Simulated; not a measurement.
# Bridging oxygens in 96B₂O₃–4CaO (mol %) glass

A 96B₂O₃–4CaO (mol %) glass at 1.96 g/cm³. The cell comes from a melt at 3000 K, run with Guillot and Sator's pair potential (2007) with the boron terms of Wang and co-workers (2018) and cooled to 300 K at 300 K/ps. After that the atoms were relaxed with LDA in the fixed cell. At this density LDA finds a pressure of −4.8 GPa: the cell would rather shrink.

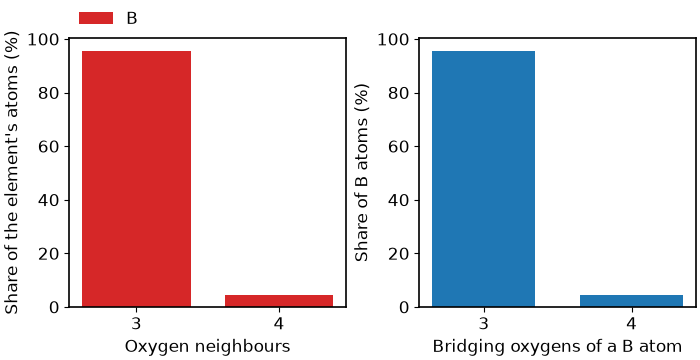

Of the 46 B atoms 44 have three oxygen neighbours and 2 have four. Bonds to Ca aren't counted here. An oxygen bridges where it is bound to two or more B atoms: all 70 oxygens do. On average a B atom has 3.04 bridging oxygens. Neighbouring units (each a B atom with its oxygens) share one corner each, never an edge. Real B₂O₃ glass holds many flat rings of three boron atoms (boroxol rings); in this cell there are none.

Unless a measurement is named, the values are calculated.

Run time: 1.8 min on 4 threads of Intel Xeon 6975P-C (Granite Rapids), shared host (relaxation of atoms, LDA, CaB46O70, 117 atoms, k-mesh 1×1×1, cutoff 420 eV).
